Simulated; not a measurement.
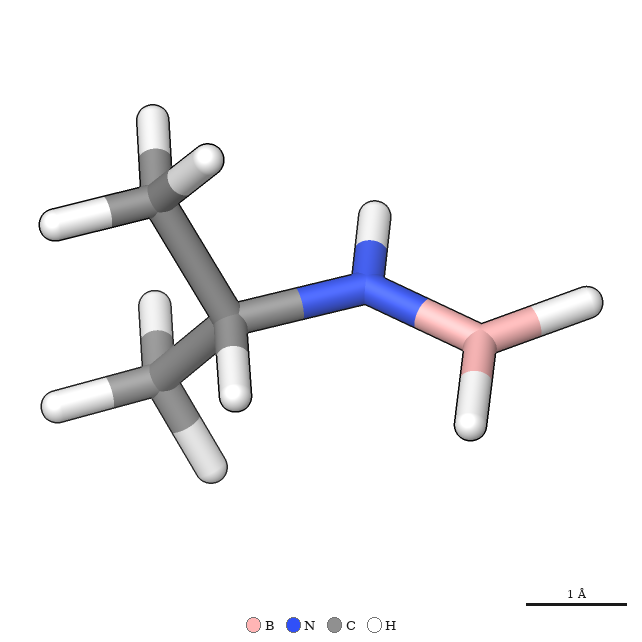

The structure as it stands in the input.

Input file:

```yaml
crystal:
  periodic: [false, false, false]
  atoms:
    - {symbol: B, position_ang: [-1.514054, -1.528945, 0.793860]}
    - {symbol: N, position_ang: [-0.906048, -0.622908, -0.054926]}
    - {symbol: C, position_ang: [0.319643, 0.120459, 0.179059]}
    - {symbol: C, position_ang: [1.372205, -0.234110, -0.859788]}
    - {symbol: C, position_ang: [0.047260, 1.616484, 0.208373]}
    - {symbol: H, position_ang: [-1.007304, -1.759743, 1.855539]}
    - {symbol: H, position_ang: [-2.530786, -2.056633, 0.445193]}
    - {symbol: H, position_ang: [-1.327731, -0.422343, -0.951143]}
    - {symbol: H, position_ang: [0.676541, -0.192681, 1.164661]}
    - {symbol: H, position_ang: [2.305360, 0.300225, -0.667512]}
    - {symbol: H, position_ang: [1.577752, -1.305924, -0.853347]}
    - {symbol: H, position_ang: [1.032363, 0.041244, -1.863494]}
    - {symbol: H, position_ang: [-0.689665, 1.861071, 0.975293]}
    - {symbol: H, position_ang: [0.962815, 2.175551, 0.414697]}
    - {symbol: H, position_ang: [-0.340351, 1.957550, -0.757066]}
basis:
  gaussian: {orbitals: def2-SVP}
hamiltonian: {xc: {name: revPBE}, dispersion: d3bj}
md: {timestep: 0.5 fs, n_steps: 50, ensemble: nvt_langevin, temperature: 500, initial_velocities: maxwell_boltzmann, friction: 0.01, seed: 723}
```

Command:

```sh
dft run in.yaml --threads 4 --pin off --events-out ev --progress --plain --max-ram 10444MiB
```

What the program printed (its end):

```
mean field -5435.41511150 eV, -199.7478210911 hartree, gradient 2.4e-5 eV, S^2 0.000000; 1 other end points of the search recorded, 0 dependent functions left out
the calculation of the forces begins
reference -5435.41515923 eV, -199.7478228449 hartree; 20, 20 occupied and 100, 100 virtual orbitals, 1380 factors
md step    50: t =    25.00 fs  T =   384.0 K  F+E_penalty+E_count = -5436.15690294 eV  E_kin = 0.744562 eV  (30 SCF iters, 3 dispersion substeps)
Total energy: -5436.15695067 eV, -199.7750831774 hartree
Atom 0 at    -1.460007    -1.526282     0.926403 Å, force     0.349651     0.740820     0.906278 eV/Å
Atom 1 at    -0.841579    -0.756498    -0.073297 Å, force    -0.885906    -1.088966    -1.438896 eV/Å
Atom 2 at     0.353481     0.069110     0.125656 Å, force     0.050755     0.722594    -0.083544 eV/Å
Atom 3 at     1.393987    -0.212103    -0.964119 Å, force    -0.229073     2.517378     0.594112 eV/Å
Atom 4 at    -0.076105     1.555401     0.317739 Å, force     1.427972     0.597037    -0.523960 eV/Å
Atom 5 at    -1.025816    -1.340058     2.088234 Å, force    -0.156411    -0.330008    -0.560340 eV/Å
Atom 6 at    -2.430302    -2.219876     0.740855 Å, force    -0.112648    -0.136910    -0.283341 eV/Å
Atom 7 at    -1.222381    -0.851873    -1.077961 Å, force     0.905119     0.432606     1.674588 eV/Å
Atom 8 at     0.836481    -0.271864     1.055706 Å, force    -0.259130    -0.022603     0.393463 eV/Å
Atom 9 at     2.296724     0.434932    -0.874213 Å, force    -0.278684     0.133735     0.046620 eV/Å
Atom 10 at     1.741133    -1.183402    -0.840258 Å, force     0.736774    -2.628407     0.008945 eV/Å
Atom 11 at     0.968816    -0.063546    -1.945232 Å, force    -0.293209     0.063920    -1.012600 eV/Å
Atom 12 at    -0.951438     1.559950     0.970515 Å, force    -0.434401     0.237276     0.171099 eV/Å
Atom 13 at     0.728110     2.220996     0.788771 Å, force    -0.531790    -0.846691    -0.262456 eV/Å
Atom 14 at    -0.279557     2.069065    -0.663660 Å, force    -0.289018    -0.391782     0.370031 eV/Å
Dipole moment:     0.244921     0.212596    -0.347444 e Å
```

The calculation finished and met its thresholds.

The run behind this (15 atoms in its input) took 52 s on 4 threads of Arm Neoverse V2. The host was shared with other jobs. The program was a development build.
